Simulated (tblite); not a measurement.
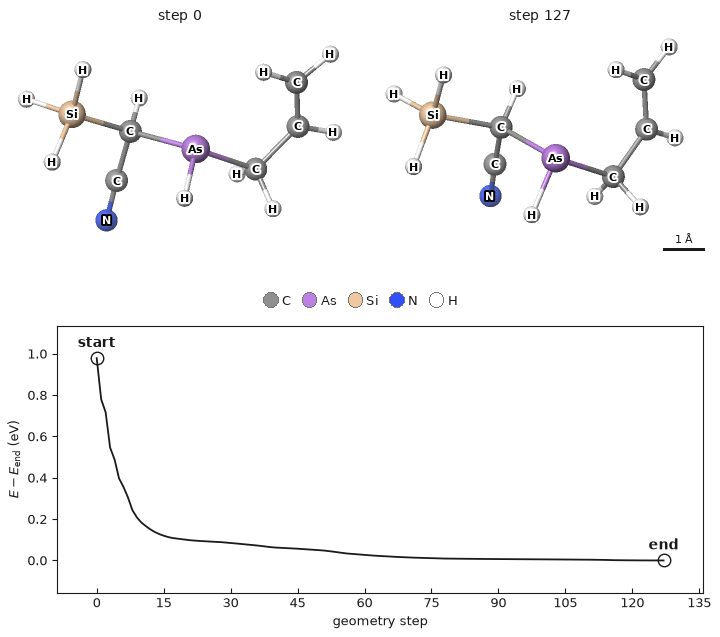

First and last geometry of a relaxation of C₅H₁₀AsNSi, with the history of the run. A ball-and-stick model, seen at a tilt.

Method: GFN2-xTB geometry optimisation, gas phase (tblite). 

What do the curves and the structures tell?

It converged. After 127 geometry steps the energy has fallen by 0.979 eV. The largest move after the best rigid fit is that of the N atom, 0.90 Å. By element the largest moves are N 0.90 Å, H 0.88 Å, C 0.61 Å, As 0.52 Å, Si 0.03 Å. Near-neighbour distances that change, for instance: As–C 3.000 → 3.170 Å, C–Si 1.852 → 1.917 Å, As–H 1.570 → 1.506 Å, C–C 1.468 → 1.415 Å. Bond angles that change, for instance: C–As–H 110.8° → 94.1°, C–As–H 108.3° → 93.0°, C–As–C 109.6° → 97.7°. Among other motions, groups turn about As–C by about 45°.

The GFN2-xTB geometry optimisation behind this (18 atoms in its input) took 0.85 s (wall time) on one thread of Intel Xeon 6975P-C, with a peak memory of 0.18 GiB. The host was shared with other jobs.
